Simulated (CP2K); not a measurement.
# CH4O3Si (SMILES O[Si]1(O)CO1): a chain of runs

Wanted: a geometry optimisation (GFN1-xTB), then the harmonic vibrations of CH4O3Si. 

The results are computed with CP2K 2026.2.

1 further run of the same task is left out (set aside as unsound or not needed).

## Step 1: Starting point

The species is CH4O3Si (9 atoms), meant as a singlet with charge 0. As SMILES, `O[Si]1(O)CO1`. All atoms were displaced at random from a relaxed shape. The run starts from this shape.

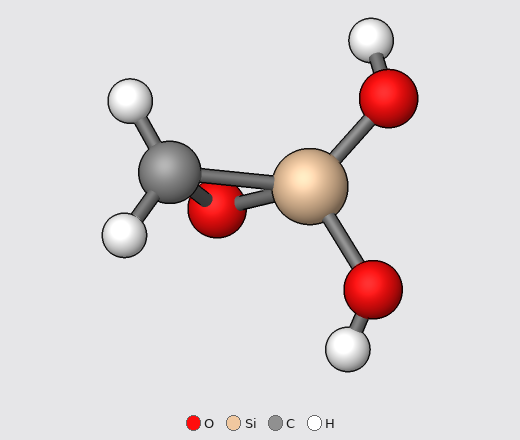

The structure, seen from a chosen angle (oxygen red, silicon light orange, carbon grey, hydrogen white).

## Step 2: A geometry optimisation at GFN1-xTB (run 1)

job.inp reads:

```
&GLOBAL
 PROJECT_NAME job
 RUN_TYPE GEO_OPT
 PRINT_LEVEL LOW
&END GLOBAL

&FORCE_EVAL
 METHOD Quickstep
 &DFT
  CHARGE 0
  MULTIPLICITY 1
  &QS
   METHOD XTB
   EPS_DEFAULT 1.0E-10
   &XTB
    GFN_TYPE 1
    CHECK_ATOMIC_CHARGES F
   &END XTB
  &END QS
  &POISSON
   PERIODIC NONE
   POISSON_SOLVER ANALYTIC
  &END POISSON
  &SCF
   SCF_GUESS ATOMIC
   EPS_SCF 1.0E-07
   MAX_SCF 150
   ADDED_MOS 8
   &DIAGONALIZATION
    ALGORITHM STANDARD
   &END DIAGONALIZATION
   &MIXING
    METHOD BROYDEN_MIXING
    ALPHA 0.2
    NBUFFER 8
   &END MIXING
  &END SCF
  &PRINT
   &MOMENTS
    PERIODIC F
    REFERENCE COM
    MAX_MOMENT 1
   &END MOMENTS
   &MULLIKEN OFF
   &END MULLIKEN
   &HIRSHFELD OFF
   &END HIRSHFELD
  &END PRINT
 &END DFT
 &SUBSYS
  &CELL
   ABC [angstrom] 14.1 11.8 13.7
   PERIODIC NONE
  &END CELL
  &COORD
   O      5.741448     6.069308     5.013635
   Si     6.880484     5.896439     6.231708
   O      8.259876     5.622146     5.559572
   C      6.347041     5.360984     7.952210
   O      6.659969     6.810661     7.509690
   H      5.021469     6.517998     5.169830
   H      9.078531     5.777502     6.070537
   H      7.034623     4.989339     8.686364
   H      5.267955     5.268822     8.230897
  &END COORD
 &END SUBSYS
&END FORCE_EVAL

&MOTION
 &GEO_OPT
  OPTIMIZER BFGS
  MAX_ITER 100
  MAX_FORCE 1.0E-04
  RMS_FORCE 6.7E-05
 &END GEO_OPT
 &PRINT
  &TRAJECTORY
   &EACH
    GEO_OPT 1
   &END EACH
  &END TRAJECTORY
  &FORCES ON
   &EACH
    GEO_OPT 1
   &END EACH
  &END FORCES
  &RESTART OFF
  &END RESTART
  &RESTART_HISTORY OFF
  &END RESTART_HISTORY
 &END PRINT
&END MOTION
```

Launch:

```
$ OMP_NUM_THREADS=1 cp2k.psmp -i job.inp > job.out 2>&1
```

Output:

```text
CP2K| version string:                                       CP2K version 2026.2
[...]
 GLOBAL| Method name                                                        CP2K
[...]
 GLOBAL| Run type                                                        GEO_OPT
[...]
                             - Atoms:                                          9
[...]
                             - Spherical basis functions:                     33
[...]
 Number of electrons:                                                         30
[...]
     1 NoMix/Diag. 0.20E+00    0.0     1.33800170       -19.9531103814 -2.00E+01
[...]
  *** SCF run converged in    51 steps ***
[...]
 ENERGY| Total FORCE_EVAL ( QS ) energy [hartree]            -20.333245894443142
[...]
 OPT| Step number                                                              0
[...]
 OPT| Total energy [hartree]                                      -20.3332458944
[...]
 OPT| Step number                                                             17
[...]
 OPT| Total energy [hartree]                                      -20.3613398517
[...]
 OPT| Step number                                                             18
[...]
 OPT| Total energy [hartree]                                      -20.3613400718
[...]
 ***                    GEOMETRY OPTIMIZATION COMPLETED                      ***
[...]
    20 Broy./Diag. 0.20E+00    0.0     0.00000005       -20.3613401262 -1.15E-07
  *** SCF run converged in    20 steps ***
[...]
 TB_DIPOLE| Moment [Debye]          0.09526331      -1.96760054      -2.00038735
 TB_DIPOLE| Derivative [a.u.]       0.00000000       0.00000000       0.00000000
 ENERGY| Total FORCE_EVAL ( QS ) energy [hartree]            -20.361340126161917
[...]
```

It took 1.3 s on 1 thread of Arm Neoverse V1, shared host.

The path in brief:

```
step  energy from the first frame kept (eV)  largest force (eV/Å)
   1                                 0.0000                2.1173
   2                                -0.0932                1.0954
   3                                -0.1346                1.0329
   4                                -0.1613                0.9199
   5                                -0.1911                0.7803
   6                                -0.2156                0.6084
   7                                -0.2346                0.3819
   8                                -0.2413                0.5961
   9                                -0.2461                0.5320
  10                                -0.2503                0.3356
  11                                -0.2524                0.3211
  12                                -0.2536                0.1030
  13                                -0.2541                0.0940
  14                                -0.2545                0.0587
  15                                -0.2546                0.0461
  16                                -0.2547                0.0253
  17                                -0.2547                0.0094
  18                                -0.2547                0.0044
  19                                -0.2547                0.0044
```

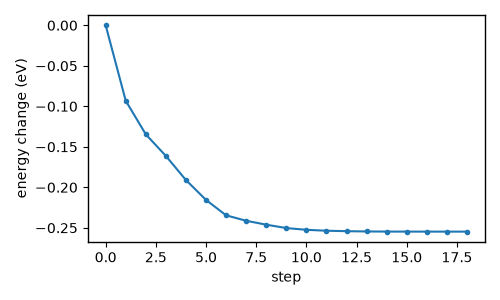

Energy along the run.

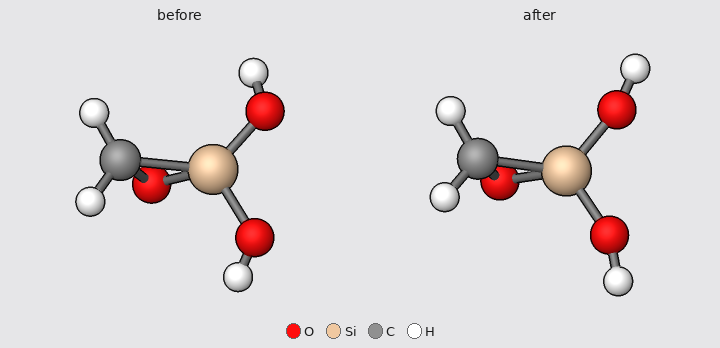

Before and after, at one scale.

After the run. Bond lengths: O1–Si2 1.596 Å, Si2–O3 1.593 Å, Si2–C4 1.827 Å, Si2–O5 1.650 Å, O1–H6 0.945 Å, O3–H7 0.944 Å, C4–H8 1.090 Å, C4–H9 1.090 Å. Some angles: O1–Si2–O3 108.3°, O1–Si2–C4 123.6°, O1–Si2–O5 119.9°, O3–Si2–C4 122.8°, O3–Si2–O5 120.0°, C4–Si2–O5 52.4°, Si2–O1–H6 156.4°, Si2–O3–H7 162.1°, Si2–C4–H8 125.0°, Si2–C4–H9 125.4°. A long bond or contact: C4–O5 1.544 Å.

## Step 3: The harmonic vibrations at GFN1-xTB (run 2)

molecule.inp reads:

```
&GLOBAL
  PROJECT_NAME molecule
  RUN_TYPE VIBRATIONAL_ANALYSIS
  PRINT_LEVEL LOW
&END

&FORCE_EVAL
  METHOD QS
  &DFT
    CHARGE 0
    MULTIPLICITY 1
    &QS
      METHOD XTB
      EPS_DEFAULT 1.0E-10
      &XTB
        GFN_TYPE 1
        CHECK_ATOMIC_CHARGES F
      &END
    &END
    &POISSON
      PERIODIC NONE
      POISSON_SOLVER ANALYTIC
    &END
    &SCF
      SCF_GUESS ATOMIC
      EPS_SCF 1.0E-08
      MAX_SCF 150
      ADDED_MOS 8
      &DIAGONALIZATION
        ALGORITHM STANDARD
      &END
      &MIXING
        METHOD BROYDEN_MIXING
        ALPHA 0.2
        NBUFFER 8
      &END
    &END
    &PRINT
      &MOMENTS
        PERIODIC F
        REFERENCE COM
        MAX_MOMENT 1
      &END
      &MULLIKEN OFF
      &END
      &HIRSHFELD OFF
      &END
    &END
  &END
  &SUBSYS
    &CELL
      ABC [angstrom] 14.2 11.9 14
      PERIODIC NONE
    &END
    &COORD
      O      5.796041     6.253571     5.407138
      Si     6.820174     6.029681     6.611216
      O      8.269973     5.788445     5.996679
      C      6.326294     5.402226     8.254546
      O      6.648428     6.891488     8.007876
      H      4.992287     6.530426     4.994281
      H      9.207712     5.727314     5.904272
      H      7.011709     5.008512     9.005719
      H      5.300916     5.314233     8.614482
    &END
  &END
&END

&VIBRATIONAL_ANALYSIS
  DX 0.01
  INTENSITIES T
  NPROC_REP 1
  &PRINT
    &PROGRAM_RUN_INFO ON
    &END
  &END
&END
```

Launch:

```
$ OMP_NUM_THREADS=1 cp2k.psmp molecule.inp > molecule.out
```

Output:

```text
CP2K| version string:                                       CP2K version 2026.2
[...]
 GLOBAL| Method name                                                        CP2K
[...]
 GLOBAL| Run type                                           VIBRATIONAL_ANALYSIS
[...]
                             - Atoms:                                          9
[...]
                             - Spherical basis functions:                     33
[...]
  Dipole moment [Debye]
    X=    0.00319235 Y=    0.00199394 Z=   -0.00345721     Total=     0.00511069
 VIB|
[...]
 VIB|Frequency (cm^-1)  3.9115623307E+01    1.9654009865E+02    2.3897443554E+02
 VIB|IR int (KM/Mole)   5.8392893667E+00    1.0530759699E+01    1.0909054391E+02
[...]
 VIB|Frequency (cm^-1)  1.1487797750E+03    1.4591409004E+03    3.0313732161E+03
 VIB|IR int (KM/Mole)   1.6451124067E+00    2.7860524621E+00    1.7798169314E+01
[...]
 VIB|Frequency (cm^-1)  3.0512213254E+03    3.8515451845E+03    3.8615937731E+03
 VIB|IR int (KM/Mole)   1.6519280523E+01    1.9978102606E+02    1.4795191997E+02
[...]
```

It took 3.9 s on 1 thread of Arm Neoverse V1, shared host; peak memory 0.16 GiB.

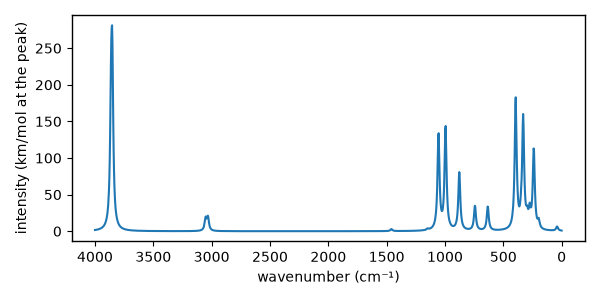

Harmonic infrared spectrum, unscaled, lines broadened by 10 cm⁻¹.

## Step 4: Results

| quantity | value |
| --- | --- |
| run 1, GFN1-xTB: total energy at the end | -20.36134 Eh |
| run 1, GFN1-xTB: dipole moment (from atomic charges alone) | 2.81 D |
| run 1, GFN1-xTB: dispersion energy | -6.25 kJ/mol |
| run 2, GFN1-xTB: lowest harmonic wavenumber | 39 cm⁻¹ |
| run 2, GFN1-xTB: highest harmonic wavenumber | 3862 cm⁻¹ |
| run 2, GFN1-xTB: zero-point energy | 147.2 kJ/mol |

The dipole (run 1, GFN1-xTB) comes from point charges on the atoms alone, without atomic dipoles, so it is partial. The optimisation (run 1, GFN1-xTB) took 18 steps and changed the energy by -0.764 eV. All 21 modes (run 2, GFN1-xTB) are real, so the shape is a minimum at this level.
